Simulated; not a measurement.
# Ag wire along [110], 8 atoms a period: bands by functional and under strain

Wanted: the relaxed geometry and the bands of the Ag wire along [110], 8 atoms a period.

Main program and level: unnamed code; DFT PBE, plane waves, PAW; relaxation of a wire's period, in the first sound run; inputs show where later runs differ.

## Step 1: Set-up

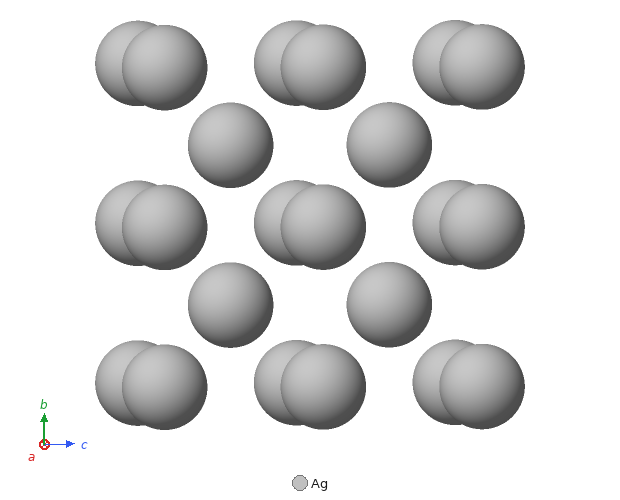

The cell as given, from the side, with the c axis across the page (silver light grey). 1×1×2 cells are drawn. Some periodic images of atoms are drawn too.

The cell holds 8 atoms: 8 Ag. Cell: a = 10.950 Å, b = 12.669 Å, c = 2.934 Å, α = 90.0°, β = 90.0°, γ = 90.0°. Vacuum lies along a and b. The structure's axis is c.

## Step 2: Relaxing the period

Band widths follow the bond lengths, so the wire is relaxed first. The atoms and the third cell vector are free; the box across stays fixed as vacuum. A Fermi-Dirac smearing is set since the result may be a metal. The pressure printed is a third of the stress's trace over the whole box, vacuum included; only the stress along the axis is relaxed.

input.yaml

```yaml
crystal:
  lattice:
    - [10.95, 0.0, 0.0]
    - [0.0, 12.669, 0.0]
    - [0.0, 0.0, 2.9344931419]
  atoms:
    - { symbol: Ag, position: [0.310502283, 0.731627302, 0.0] }
    - { symbol: Ag, position: [0.310502283, 0.499999459, 0.0] }
    - { symbol: Ag, position: [0.689497717, 0.731627302, 0.0] }
    - { symbol: Ag, position: [0.689497717, 0.499999459, 0.0] }
    - { symbol: Ag, position: [0.5, 0.384185537, 0.5] }
    - { symbol: Ag, position: [0.5, 0.61581338, 0.5] }
    - { symbol: Ag, position: [0.310502283, 0.268371616, 0.0] }
    - { symbol: Ag, position: [0.689497717, 0.268371616, 0.0] }
kpoints:
  mp_grid: { grid: [1, 1, 28] }
scf:
  occupations: { method: fermi_dirac, width: 0.05 }
hamiltonian:
  xc: pbe
relax:
  cell: { fix: [a, b, alpha, beta, gamma] }
  max_steps: 60
```

Started as:

```console
$ dft run input.yaml --threads 8 --pin off --max-ram 16384MiB --backend cpu --events-out ev --progress --plain --runs-dir out
```

Numbers of over 12 decimals in the logs are rounded to 6 here.

Log:

```text
Engine: dft, aarch64-unknown-linux-gnu
Pseudopotentials: kind: paw
Pseudopotential: Ag, paw, valence charge 19, recommended cutoff 420 eV (normal), Ag.paw
Functional definition: PBE
  parameter kappa = 0.804
  parameter beta = 0.066725
  exchange = pbe_x(kappa = kappa, mu = beta*pi^2/3)
  correlation = pbe_c(beta = beta)
Crystal: 8 atoms, lattice volume = 407.089 Å³
Basis set: ecut = 420 eV, 7943 PW (Γ), exchange–correlation on 150×180×40 points (8 copies of the dense FFT grid, shifted against one another)
Bands: 92, of which v1, the nominal top of the filled ones, is band 76 counted from 1 (75 counted from 0)
Symmetry: 8 space group operations
Space group: Pmmm (ITA 47), of the structure as read, at distance tolerance 7.4e-5 Å
k-points: 15 of 28
Non-local potential: Ag, projectors of the file, l = 0: 3, l = 1: 2, l = 2: 2, l = 3: 1
PAW form: soft (Blöchl's): semilocal exchange-correlation on the pseudo side does not see the compensation charge
PAW one-centre angular grid: Ag, 590 points (default); XC on 64 Gauss nodes
Initial density: superposition of atomic densities (neutral atoms: chi_scale 0, normalization atom), corrected by the library's trained network
Initial wavefunctions: pseudopotential atomic-orbital guess
Functional: x = pbe(κ = 0.804, μ = 0.219515), c = pbe(β = 0.066725)
SCF iter   1: F=—  HF=-60719.824450 eV  |F-HF|=—  |Δ(HF+E_count)|=         —  Δρ=1.68e-3  dr2=4.31e-2  ethr=1.77e-3  ⟨swp⟩=6.3  Hψ=5301  notcnv=0  defer=14
preconditioner: auto → LDOS  [insulator: Δε(μ)=0.140 eV  Ē_g=7.669 eV  σ=0.050 eV  W_gap=0.54  n_scr=78 (ndim 8)  ℏωp=17.3 eV  f_vac=0.536  D(μ)=2.89/eV (n_scr^D=10)  ε∞_Penn≈6.1  β→1.0]
SCF iter   2: F=—  HF=-60719.826393 eV  |F-HF|=—  |Δ(HF+E_count)|=   1.94e-3  Δρ=1.40e-3  dr2=2.21e-2  ethr=2.84e-5  ⟨swp⟩=2.1  Hψ=2366  notcnv=0  defer=124
SCF iter   3: F=—  HF=-60719.823020 eV  |F-HF|=—  |Δ(HF+E_count)|=   3.37e-3  Δρ=3.47e-4  dr2=1.39e-3  ethr=1.45e-5  ⟨swp⟩=2.1  Hψ=2018  notcnv=0  defer=124
SCF iter   4: F=—  HF=-60719.822812 eV  |F-HF|=—  |Δ(HF+E_count)|=   2.08e-4  Δρ=1.51e-4  dr2=1.70e-4  ethr=9.15e-7  ⟨swp⟩=2.0  Hψ=1919  notcnv=0  defer=124
SCF iter   5: F=—  HF=-60719.822787 eV  |F-HF|=—  |Δ(HF+E_count)|=   2.48e-5  Δρ=6.34e-5  dr2=2.86e-5  ethr=1.12e-7  ⟨swp⟩=2.0  Hψ=2210  notcnv=0  defer=124
SCF iter   6: F=—  HF=-60719.822491 eV  |F-HF|=—  |Δ(HF+E_count)|=   2.96e-4  Δρ=1.52e-5  dr2=2.65e-6  ethr=1.88e-8  ⟨swp⟩=2.0  Hψ=1924  notcnv=0  defer=124
SCF iter   7: F=—  HF=-60719.822491 eV  |F-HF|=—  |Δ(HF+E_count)|=   3.23e-7  Δρ=1.04e-5  dr2=7.68e-7  ethr=1.74e-9  ⟨swp⟩=2.0  Hψ=1927  notcnv=0  defer=124
SCF iter   8: F=-60719.822491 eV  HF=-60719.822491 eV  |F-HF|=1.90e-8  |Δ(HF+E_count)|=   8.37e-8  Δρ=2.32e-6  dr2=3.30e-8  ethr=6.58e-11  ⟨swp⟩=3.0  Hψ=5066  notcnv=0
SCF 1 converged in 8 iterations: F = -60719.822491 eV  dr2 = 3.30e-8
  greatest PAW one-centre occupation: 1.000 electrons in one spin orbital (limit 2), on the Ag atom at site 5 (counted from 0), in its partial waves of l = 0
relax step   1: F+E_penalty+E_count = -60719.82249113 eV  Δ(F+E_penalty+E_count) = +0.000e0 eV  max|allowed force component| = 4.383e-1 eV/Å  Δτ_max = 0.0000 Å  P = -1.785 GPa  Ω = 407.089 Å³  fix = [a, b, alpha, beta, gamma]  reactions: a -1.135, b -1.801 GPa  (8 SCF iters, dr2 threshold 1.00e-7 eV, accepted)
Crystal: 8 atoms, lattice volume = 392.725 Å³
Basis set: ecut = 420 eV, 7703 PW (Γ), exchange–correlation on 150×180×40 points (8 copies of the dense FFT grid, shifted against one another)
Initial density: handed on by an earlier stage of this run
Initial wavefunctions: those handed on with the density
iter 1 solved again at ethr=6.60e-5 eV; its pass at ethr=3.10e-3 eV (dr2=1.00e-1 eV) is discarded
SCF iter   1: F=—  HF=-60720.101789 eV  |F-HF|=—  |Δ(HF+E_count)|=         —  Δρ=4.74e-3  dr2=1.00e-1  ethr=6.60e-5  ⟨swp⟩=2.9  Hψ=6727  notcnv=0
preconditioner: auto → LDOS  [insulator: Δε(μ)=0.128 eV  Ē_g=8.016 eV  σ=0.050 eV  W_gap=0.56  n_scr=70 (ndim 8)  ℏωp=17.6 eV  f_vac=0.551  D(μ)=1.88/eV (n_scr^D=8)  ε∞_Penn≈5.8  β→1.0]
SCF iter   2: F=—  HF=-60720.125739 eV  |F-HF|=—  |Δ(HF+E_count)|=   2.39e-2  Δρ=6.98e-3  dr2=1.69e-1  ethr=6.60e-5  ⟨swp⟩=2.4  Hψ=2712  notcnv=0
SCF iter   3: F=—  HF=-60720.076731 eV  |F-HF|=—  |Δ(HF+E_count)|=   4.90e-2  Δρ=1.21e-3  dr2=4.57e-3  ethr=6.60e-5  ⟨swp⟩=2.0  Hψ=2357  notcnv=0  defer=113
SCF iter   4: F=—  HF=-60720.075791 eV  |F-HF|=—  |Δ(HF+E_count)|=   9.40e-4  Δρ=2.73e-4  dr2=3.77e-4  ethr=3.01e-6  ⟨swp⟩=2.9  Hψ=2491  notcnv=0  defer=115
SCF iter   5: F=—  HF=-60720.075493 eV  |F-HF|=—  |Δ(HF+E_count)|=   2.98e-4  Δρ=6.71e-5  dr2=1.58e-5  ethr=2.48e-7  ⟨swp⟩=2.0  Hψ=1935  notcnv=0  defer=115
SCF iter   6: F=—  HF=-60720.075498 eV  |F-HF|=—  |Δ(HF+E_count)|=   5.11e-6  Δρ=2.49e-5  dr2=3.37e-6  ethr=1.04e-8  ⟨swp⟩=2.1  Hψ=1990  notcnv=0  defer=115
SCF iter   7: F=-60720.075498 eV  HF=-60720.075498 eV  |F-HF|=1.00e-7  |Δ(HF+E_count)|=   4.05e-7  Δρ=8.34e-6  dr2=3.14e-7  ethr=5.26e-10  ⟨swp⟩=5.0  Hψ=4891  notcnv=0
SCF 2 converged in 7 iterations: F = -60720.075498 eV  dr2 = 3.14e-7
relax step   2: F+E_penalty+E_count = -60720.07549785 eV  Δ(F+E_penalty+E_count) = -2.530e-1 eV  max|allowed force component| = 2.362e-1 eV/Å  Δτ_max = 0.1532 Å  P = +0.410 GPa  Ω = 392.725 Å³  energy of the carried Pulay correction = +2.234e-3 eV  fix = [a, b, alpha, beta, gamma]  reactions: a +0.653, b +0.336 GPa  (7 SCF iters, dr2 threshold 8.00e-7 eV, accepted)
Crystal: 8 atoms, lattice volume = 391.685 Å³
Basis set: ecut = 420 eV, 7687 PW (Γ), exchange–correlation on 150×180×40 points (8 copies of the dense FFT grid, shifted against one another)
iter 1 solved again at ethr=7.17e-6 eV; its pass at ethr=3.10e-3 eV (dr2=1.09e-2 eV) is discarded
SCF iter   1: F=—  HF=-60720.109859 eV  |F-HF|=—  |Δ(HF+E_count)|=         —  Δρ=1.81e-3  dr2=1.12e-2  ethr=7.17e-6  ⟨swp⟩=3.0  Hψ=5896  notcnv=0
preconditioner: auto → LDOS  [metal: Δε(μ)=0.015 eV  Ē_g=8.036 eV  σ=0.050 eV  W_gap=0.08  n_scr=70 (ndim 8)  ℏωp=17.6 eV  f_vac=0.546  D(μ)=2.26/eV (n_scr^D=10)  β→1.0]
SCF iter   2: F=—  HF=-60720.110390 eV  |F-HF|=—  |Δ(HF+E_count)|=   5.31e-4  Δρ=1.50e-3  dr2=1.36e-2  ethr=7.17e-6  ⟨swp⟩=2.1  Hψ=2642  notcnv=0
SCF iter   3: F=—  HF=-60720.106994 eV  |F-HF|=—  |Δ(HF+E_count)|=   3.40e-3  Δρ=2.57e-4  dr2=2.19e-4  ethr=7.17e-6  ⟨swp⟩=2.0  Hψ=2275  notcnv=0
SCF iter   4: F=—  HF=-60720.106801 eV  |F-HF|=—  |Δ(HF+E_count)|=   1.93e-4  Δρ=1.68e-4  dr2=1.07e-4  ethr=1.44e-7  ⟨swp⟩=2.0  Hψ=2613  notcnv=0
SCF iter   5: F=—  HF=-60720.106774 eV  |F-HF|=—  |Δ(HF+E_count)|=   2.64e-5  Δρ=2.16e-5  dr2=3.16e-6  ethr=7.06e-8  ⟨swp⟩=2.2  Hψ=2171  notcnv=0
SCF iter   6: F=-60720.106775 eV  HF=-60720.106775 eV  |F-HF|=7.18e-8  |Δ(HF+E_count)|=   3.71e-7  Δρ=7.83e-6  dr2=2.28e-7  ethr=5.26e-10  ⟨swp⟩=5.0  Hψ=4949  notcnv=0
SCF 3 converged in 6 iterations: F = -60720.106775 eV  dr2 = 2.28e-7
relax step   3: F+E_penalty+E_count = -60720.10677466 eV  Δ(F+E_penalty+E_count) = -3.128e-2 eV  max|allowed force component| = 3.566e-2 eV/Å  Δτ_max = 0.0587 Å  P = -0.096 GPa  Ω = 391.685 Å³  energy of the carried Pulay correction = +2.400e-3 eV  fix = [a, b, alpha, beta, gamma]  reactions: a +0.001, b -0.261 GPa  (6 SCF iters, dr2 threshold 8.00e-7 eV, accepted)
[...]
relax step   4: F+E_penalty+E_count = -60720.11091731 eV  Δ(F+E_penalty+E_count) = -4.143e-3 eV  max|allowed force component| = 2.834e-2 eV/Å  Δτ_max = 0.0309 Å  P = -0.079 GPa  Ω = 391.205 Å³  energy of the carried Pulay correction = +2.476e-3 eV  fix = [a, b, alpha, beta, gamma]  reactions: a -0.053, b -0.189 GPa  (6 SCF iters, dr2 threshold 7.95e-8 eV, accepted)
[...]
relax step   5: F+E_penalty+E_count = -60720.11348479 eV  Δ(F+E_penalty+E_count) = -2.567e-3 eV  max|allowed force component| = 1.197e-2 eV/Å  Δτ_max = 0.0427 Å  P = -0.066 GPa  Ω = 391.118 Å³  energy of the carried Pulay correction = +2.490e-3 eV  fix = [a, b, alpha, beta, gamma]  reactions: a -0.089, b -0.102 GPa  (7 SCF iters, dr2 threshold 5.02e-8 eV, accepted)
[...]
relax step   6: F+E_penalty+E_count = -60720.11370454 eV  Δ(F+E_penalty+E_count) = -2.198e-4 eV  max|allowed force component| = 1.869e-3 eV/Å  Δτ_max = 0.0138 Å  P = -0.058 GPa  Ω = 391.215 Å³  energy of the carried Pulay correction = +2.475e-3 eV  fix = [a, b, alpha, beta, gamma]  reactions: a -0.062, b -0.105 GPa  (7 SCF iters, dr2 threshold 8.96e-9 eV, accepted)
Initial wavefunctions: pseudopotential atomic-orbital guess (no wavefunctions were taken with the density)
iter 1 solved again at ethr=1.41e-7 eV; its pass at ethr=3.10e-3 eV (dr2=2.14e-4 eV) is discarded
SCF iter   1: F=—  HF=-60720.111154 eV  |F-HF|=—  |Δ(HF+E_count)|=         —  Δρ=8.65e-5  dr2=4.72e-6  ethr=1.41e-7  ⟨swp⟩=4.1  Hψ=9254  notcnv=0
preconditioner: auto → LDOS  [metal: Δε(μ)=0.074 eV  Ē_g=8.035 eV  σ=0.050 eV  W_gap=0.35  n_scr=70 (ndim 8)  ℏωp=17.6 eV  f_vac=0.546  D(μ)=2.07/eV (n_scr^D=8)  β→1.0]
SCF iter   2: F=—  HF=-60720.110939 eV  |F-HF|=—  |Δ(HF+E_count)|=   2.15e-4  Δρ=4.15e-5  dr2=4.73e-6  ethr=3.11e-9  ⟨swp⟩=2.1  Hψ=2529  notcnv=0
SCF iter   3: F=—  HF=-60720.110938 eV  |F-HF|=—  |Δ(HF+E_count)|=   1.19e-6  Δρ=1.98e-5  dr2=1.25e-6  ethr=3.11e-9  ⟨swp⟩=2.0  Hψ=2490  notcnv=0
SCF iter   4: F=—  HF=-60720.110938 eV  |F-HF|=—  |Δ(HF+E_count)|=   3.11e-7  Δρ=5.33e-6  dr2=8.93e-8  ethr=8.23e-10  ⟨swp⟩=2.0  Hψ=1973  notcnv=0
SCF iter   5: F=—  HF=-60720.110938 eV  |F-HF|=—  |Δ(HF+E_count)|=   2.10e-8  Δρ=1.09e-6  dr2=3.87e-9  ethr=5.88e-11  ⟨swp⟩=2.0  Hψ=2030  notcnv=0
SCF iter   6: F=—  HF=-60720.110938 eV  |F-HF|=—  |Δ(HF+E_count)|=  3.71e-10  Δρ=1.86e-7  dr2=1.30e-10  ethr=2.55e-12  ⟨swp⟩=2.0  Hψ=2468  notcnv=0
SCF iter   7: F=-60720.110938 eV  HF=-60720.110938 eV  |F-HF|=1.46e-11  |Δ(HF+E_count)|=  2.18e-11  Δρ=5.12e-8  dr2=8.06e-12  ethr=1.00e-12  ⟨swp⟩=4.3  Hψ=4388  notcnv=0
SCF 7 converged in 7 iterations: F = -60720.110938 eV  dr2 = 8.06e-12
relax step   7: F+E_penalty+E_count = -60720.11093757 eV  Δ(F+E_penalty+E_count) = +2.767e-3 eV  max|allowed force component| = 1.853e-3 eV/Å  Δτ_max = 0.0000 Å  P = -0.055 GPa  Ω = 391.215 Å³  fix = [a, b, alpha, beta, gamma]  reactions: a -0.060, b -0.102 GPa  stress off target by 2.97e-3 GPa on what of the cell is left free  SCF on the basis re-selected at this cell (its energy is not comparable with the rows above)  (7 SCF iters)
basis re-selected at this cell: Δ(F+E_penalty+E_count) = +2.767e-3 eV, ΔP = +0.003 GPa vs the last step (what re-selecting the basis moved, of the pressure what is left beyond the Pulay correction that the steps carried, after the strain that the cell walked since its last selection, with what the two solves' SCF thresholds leave and, on support functions, any second-order correction that the steps lacked; it is no m [...]
SCF converged after 7 iterations
Free energy (F): -60720.110938 eV
Harris-Foulkes:  -60720.110938 eV  (|F-HF|=1.46e-11)
Internal energy: -60720.093510 eV  (E = F + TS)
E sigma→0 (E₀):  -60720.102224 eV
Entropy (-TS):   -0.017428 eV (-2.178 meV/atom)
Fermi energy:    3.449436 eV
--- Per-component energies (eV) ---
  E_band       = -3942.541385
  E_kinetic    = 4219.635210
  E_local      = -69309.195597  (includes V_loc(G=0)·N_el)
  E_nonlocal   = 645.333480
  E_hartree    = 32837.558023
  E_xc         = -1471.596999
  E_vxc        = -1868.467485  (∫ρ·V_xc dr)
  E_paw        = -31223.279567  (= ΣΔE_a)
  E_vpaw       = -3304.965212  (= ΣTr[D̂ρ^β])
  E_aug_tail   = 0.002485  (compensation charges beyond the density's cutoff)
  E_ewald      = 3581.449455
  E_smearing   = -0.017428  (= −TS)
  E_closure    = 0.000000  (closes the sum)
  Σ components = -60720.110938   (vs F -60720.110938, Δ=0.00e0)
--- Forces (eV/Å), atoms counted from 1 ---
  atom   1  Ag    -0.00037893    -0.00044861     0.00000000
  atom   2  Ag     0.00160595     0.00000000    -0.00000000
  atom   3  Ag     0.00037893    -0.00044861    -0.00000000
  atom   4  Ag    -0.00160595    -0.00000000     0.00000000
  atom   5  Ag    -0.00000000    -0.00185289    -0.00000000
  atom   6  Ag     0.00000000     0.00185289     0.00000000
  atom   7  Ag    -0.00037893     0.00044861     0.00000000
  atom   8  Ag     0.00037893     0.00044861    -0.00000000
  max |Σ_I F_I| component: 2.17e-19 eV/Å
--- Stress (GPa, compression-positive) ---
       -0.060068      -0.000000       0.000000
       -0.000000      -0.102149      -0.000000
        0.000000      -0.000000      -0.002966
  P = ⅓ Tr σ = -0.0551 GPa (-0.551 kbar)
--- Relaxed structure (6 steps of the walk, 6 accepted, 1 SCFs on fresh bases) ---
  F+E_penalty+E_count = -60720.11093757 eV   max|allowed force component| = 1.853e-3 eV/Å   (the final SCF, on the basis selected at the relaxed cell)
  cell:  # Å, volume = 391.2151 Å³
    - [10.95, 0, 0]
    - [0, 12.669, 0]
    - [0, 0, 2.820065]
  atoms:
    - { symbol: Ag, position: [0.303088, 0.717678, 0] }
    - { symbol: Ag, position: [0.315114, 0.500000, 0] }
    - { symbol: Ag, position: [0.696912, 0.717678, 0] }
    - { symbol: Ag, position: [0.684886, 0.500000, 0] }
    - { symbol: Ag, position: [0.5, 0.376526, 0.5] }
    - { symbol: Ag, position: [0.5, 0.623474, 0.5] }
    - { symbol: Ag, position: [0.303088, 0.282322, 0] }
    - { symbol: Ag, position: [0.696912, 0.282322, 0] }
```

The job ended after 25 s (8 threads of Arm Neoverse V2, shared host; peak memory 1.7 GiB; 3.3 min of CPU time).

Relaxation path:

| step | energy less that of the first step (eV) | largest force component (eV/Å) | pressure (GPa) | volume (Å³) |
| --- | --- | --- | --- | --- |
| 1 | 0.0000 | 0.4383 | -1.79 | 407.09 |
| 2 | -0.2530 | 0.2362 | 0.41 | 392.73 |
| 3 | -0.2843 | 0.0357 | -0.10 | 391.68 |
| 4 | -0.2884 | 0.0283 | -0.08 | 391.20 |
| 5 | -0.2910 | 0.0120 | -0.07 | 391.12 |
| 6 | -0.2912 | 0.0019 | -0.06 | 391.22 |
| 7* | -0.2884 | 0.0019 | -0.06 | 391.22 |

Relaxation steps marked * repeat the geometry before them on a plane-wave basis chosen anew for their cell, so energy and pressure can jump there.

The run keeps the 8 symmetry operations that it works with, so distortions that break them were not tested.

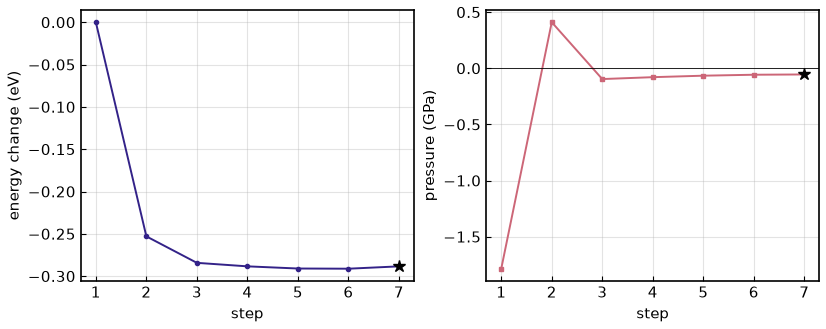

Energy and pressure along the relaxation. Stars mark steps on a basis chosen anew.

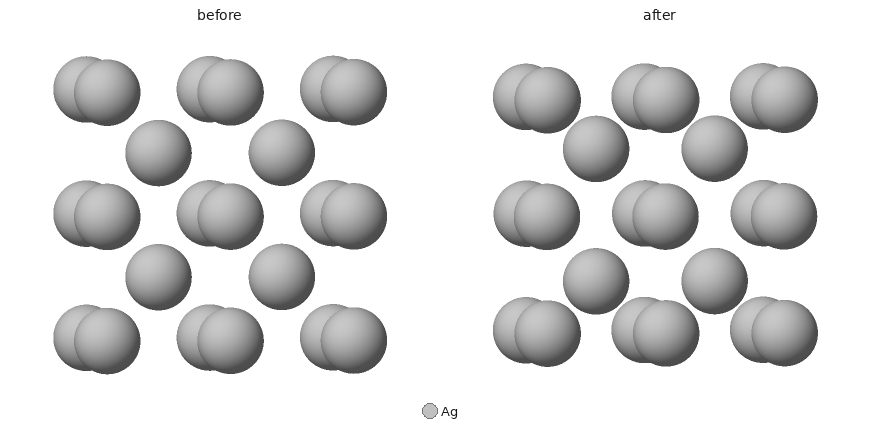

Before and after, at one scale.

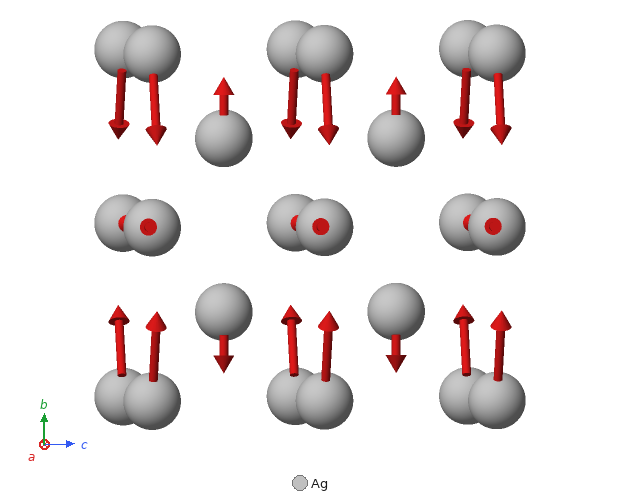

Displacements in the relaxation, exaggerated, measured against the changing cell; the longest in the cell stands for 0.19 Å. 1×1×2 cells are drawn. Some periodic images of atoms are drawn too.

```
cell as run  before  after  change
      c (Å)   2.934  2.820  -3.9 %
```

The atoms that moved most (Å, along periodic axes as changes of fractional coordinates times the final cell, across vacuum about the mean position):

```
atom      dx      dy     dz  length
 Ag3   0.081  -0.177  0.000   0.194
 Ag1  -0.081  -0.177  0.000   0.194
 Ag8   0.081   0.177  0.000   0.194
 Ag7  -0.081   0.177  0.000   0.194
 Ag6   0.000   0.097  0.000   0.097
 Ag5   0.000  -0.097  0.000   0.097
 Ag4  -0.051   0.000  0.000   0.051
 Ag2   0.051   0.000  0.000   0.051
```

Numbers from this step:

| Item | Value |
| --- | --- |
| energy at zero smearing | -60720.1022 eV |
| cell length along the wire | 2.820 Å |

The cell's length comes to 2.820 Å with spin left out.

(Continued in part 2 of 3.)

[Logs are printed without paths, hosts, clocks, repeated set-up lines and the standing remarks that a program may print on its own settings, such as how far it seeks lower states.]

[Hosts, paths, dates, database ids (printed as entryN), source tags and the programs' standing remarks are cut or masked in the printed files.]
